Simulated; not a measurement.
# Bridging oxygens in 57SiO₂–27Al₂O₃–16BaO (mol %) glass

A 57SiO₂–27Al₂O₃–16BaO (mol %) glass at 3.22 g/cm³. The cell comes from a melt at 4000 K, run with the pair potential of Pedone and co-workers (2006) and cooled to 300 K at 25 K/ps. After that the atoms were relaxed with PBE in the fixed cell. The density is an input, not a result. At this density PBE finds a pressure of 1.6 GPa: the cell would rather grow.

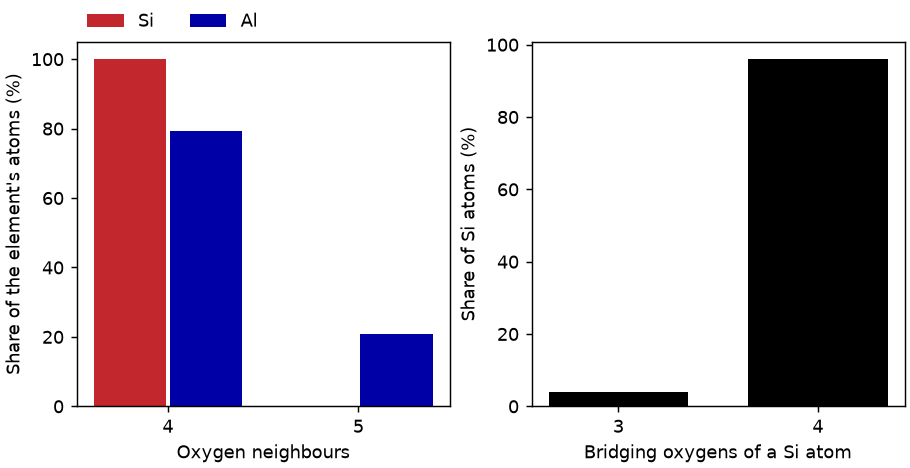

All 25 Si atoms have four oxygen neighbours. Of the 24 Al atoms 19 have four oxygen neighbours and 5 have five. Bonds to Ba aren't counted here. An oxygen bridges where it is bound to two or more Si or Al atoms: 92 of the 93 oxygens do, 1 hangs on one such atom. On average a Si atom has 3.96 bridging oxygens. Of the 118 pairs of neighbouring units (each a Si or Al atom with its oxygens), 112 share a corner and 6 an edge.

Unless a measurement is named, the values are calculated.

The run (relaxation of atoms, PBE, Ba7Al24Si25O93, 149 atoms, k-mesh 1×1×1, cutoff 420 eV) took 2.6 min on 8 threads of Intel Xeon Platinum 8581C at 2.30GHz (Emerald Rapids), shared host.
